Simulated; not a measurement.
System: Rb₂YOsC₆N₆, space group Fm-3m, 16 atoms in the cell.

```cif
data_structure
_symmetry_space_group_name_H-M 'P 1'
_symmetry_Int_Tables_number 1
_cell_length_a 7.8530
_cell_length_b 7.8530
_cell_length_c 7.8530
_cell_angle_alpha 60.000
_cell_angle_beta 60.000
_cell_angle_gamma 60.000
_cell_volume 342.45
loop_
_atom_site_label
_atom_site_type_symbol
_atom_site_fract_x
_atom_site_fract_y
_atom_site_fract_z
_atom_site_occupancy
Rb1 Rb 0.25000 0.25000 0.25000 1
Rb2 Rb 0.75000 0.75000 0.75000 1
Y1 Y 0.50000 0.50000 0.50000 1
Os1 Os 0.00000 0.00000 0.00000 1
C1 C 0.81851 0.18149 0.18149 1
C2 C 0.18149 0.81851 0.18149 1
C3 C 0.18149 0.18149 0.81851 1
C4 C 0.18149 0.81851 0.81851 1
C5 C 0.81851 0.18149 0.81851 1
C6 C 0.81851 0.81851 0.18149 1
N1 N 0.71169 0.28831 0.28831 1
N2 N 0.28831 0.71169 0.28831 1
N3 N 0.28831 0.28831 0.71169 1
N4 N 0.28831 0.71169 0.71169 1
N5 N 0.71169 0.28831 0.71169 1
N6 N 0.71169 0.71169 0.28831 1
```

Computed with an electronic-structure code: DFT r2SCAN, scalar-relativistic, plane waves, PAW, no spin polarisation, 6×6×6 k mesh, Gaussian smearing of 0.1 eV.

What does the calculation give for the electronic structure? The path is Γ–X–U|K–Γ–L–W–X.

A metal: bands cross the Fermi level along this path. Bands cross the Fermi level on K–Γ, Γ–L and L–W, and not on Γ–X, X–U and W–X. At Γ the nearest levels lie 4.53 eV below and 0.12 eV above the Fermi level.

The structure is an invented one, so it need not be a known or stable phase. The electron count is odd and the run has no spin polarisation, so a magnetic state may lie lower. The atoms aren't at rest in this cell (largest force 0.8 eV/Å), so the relaxed material can differ. Spin-orbit coupling is left out, which matters for Os.

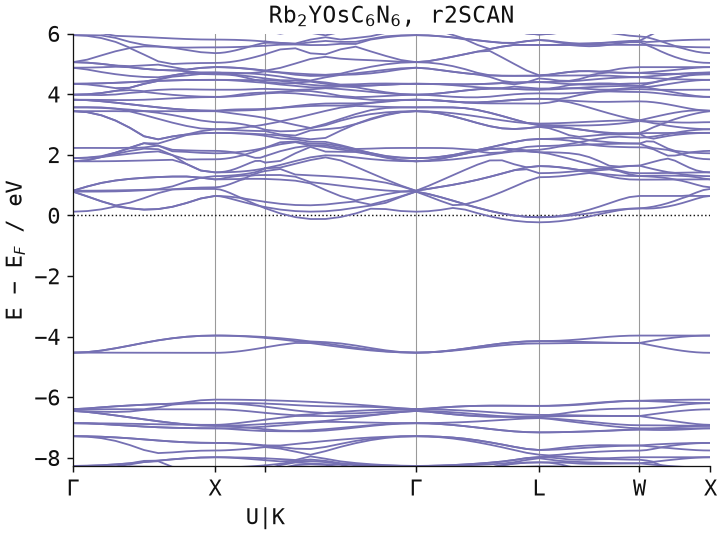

Band structure. Energies are counted from the Fermi level.

The r2SCAN single point behind this (16 atoms in its input) needed 3.1 min of wall time on one thread of Intel Xeon Platinum 8375C (Ice Lake), with a peak memory of 2.1 GiB. Launch command: `dft run input.yaml --threads 1 --pin off --max-ram 2560MiB --backend cpu --events-out ev --progress --plain --runs-dir out`. The host was shared, so the time is rough. The program was a development build.
